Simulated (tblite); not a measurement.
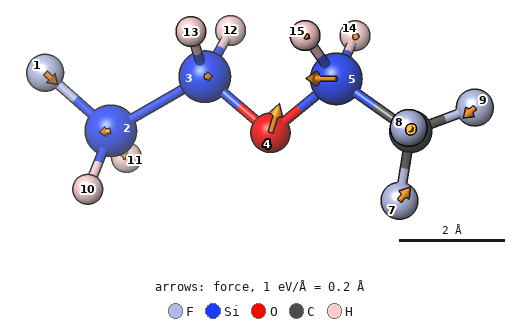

Starting geometry of CH₆F₄OSi₃ with the computed forces as orange arrows. Style: ball-and-stick. Shown at a tilt.

The calculation used GFN2-xTB geometry optimisation, gas phase (tblite 0.8.0). 

Question: What follows when this structure is relaxed?

Answer: It isn't relaxed: the largest force vector, on a Si atom, is 3.51 eV/Å. The final displacements have little in common with the starting forces (cosine between the two patterns 0.19). The atom that moves furthest after the best rigid fit is an F atom (2.36 Å). By element the largest moves are F 2.36 Å, O 1.91 Å, H 1.68 Å, C 1.23 Å, Si 1.21 Å. Some distances before and after: Si–Si 2.726 → 3.226 Å, O–Si 1.734 → 1.592 Å, C–Si 1.853 → 1.947 Å, Si–Si 2.224 → 2.304 Å. Among the angles between lasting bonds that change: Si–O–Si 104.3° → 165.7°, Si–Si–H 107.2° → 117.8°, F–Si–H 112.4° → 102.8°. Among other motions, groups turn about C–Si by about 50°. Over 130 geometry steps the energy falls by 138.6 kJ/mol.

Time and hardware: the GFN2-xTB geometry optimisation behind this (15 atoms in its input) took 2.1 s on one thread of Arm Neoverse N1, with a peak memory of 0.18 GiB. The host was shared with other jobs, which can slow a run.
